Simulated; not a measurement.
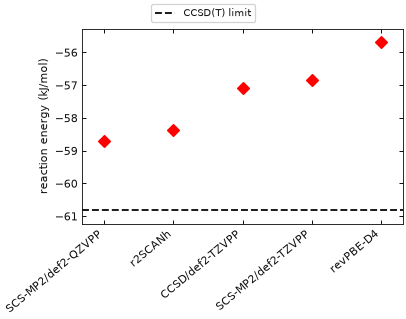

Electronic reaction energy of C₂H₇FSi (CC(F)[SiH3]) + C₂H₇InO (OC[CH2][InH2]) → C₃H₁₀FInSi (CC(F)[SiH2][CH2][InH2]) + CH₄O (CO) (SMILES in brackets) at several levels (functionals in def2-TZVPP unless a basis is named), isolated molecules at PBE0-D4 triple-zeta geometries, minima by their frequencies, no zero-point or thermal terms. The line is frozen-core CCSD(T) at the basis limit (MP2 extrapolated from triple and quadruple zeta, plus CCSD(T) less MP2 in a smaller set). No dispersion term is added to r2SCANh. The distance of SCS-MP2/def2-QZVPP, CCSD/def2-TZVPP and SCS-MP2/def2-TZVPP to the limit includes basis error. Core potentials past Kr.

Q: Which level comes closest to the line (CCSD(T) limit), and which misses most?

A: Closest SCS-MP2/def2-QZVPP (−58.7 kJ/mol), against −60.8 kJ/mol; farthest revPBE-D4 (−55.7 kJ/mol).

Q: What do zero-point energy and temperature add?

A: Zero-point change 2.9 kJ/mol; at 298.15 K and 1 bar the CCSD(T) limit plus thermal terms gives an enthalpy of reaction of −56.5 and a free energy of −54.2 kJ/mol (harmonic PBE0-D4 modes, ideal gas).

Known limits of this run: outer-core shells are correlated without core-valence functions, which makes the correlated values less sure; spin-orbit coupling is left out, and with In it can shift these values; one conformer of each flexible molecule.
